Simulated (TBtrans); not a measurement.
# Transmission: alkanedithiol-2 between two carbon chains

The transmission of alkanedithiol-2 between two carbon chains, at zero bias (PBE in SIESTA and TBtrans, SZP basis). The grey steps count the channels that the perfect lead has open at each energy, the most that could pass. The atoms stand where they were built, without relaxation. Both spins are treated alike.

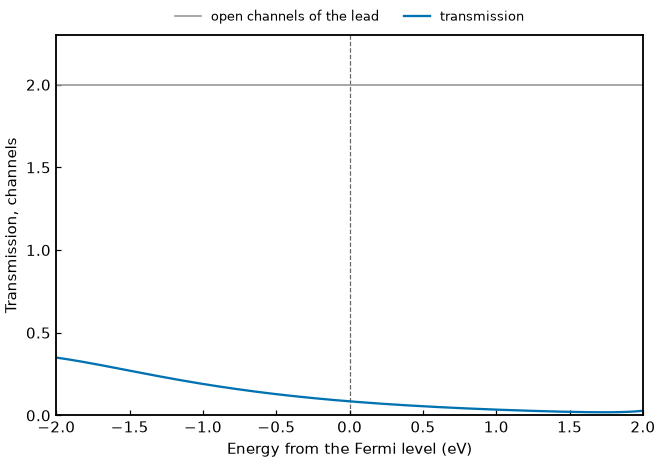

At the Fermi level the lead offers two channels for each spin, of which 0.0851 gets through. That makes a conductance of 0.0851 G₀ (G₀ = 2e²/h). Within this window the smallest share passes near 1.7 eV: 0.019 of two channels. The leads are straight, evenly spaced chains, which a free chain of such atoms needn't be. Semilocal functionals put molecular levels too close to the Fermi level, which as a rule makes such conductances too large.

Values given without a source come from calculations.

Run time: 1.4 s on 4 MPI ranks of Arm Neoverse V2, shared host (TBtrans, transmission, PBE, H2C9S, 24 atoms, k-mesh 1×1×2, basis SZP, transverse mesh 1×1). The earlier runs whose files it reads are not counted.
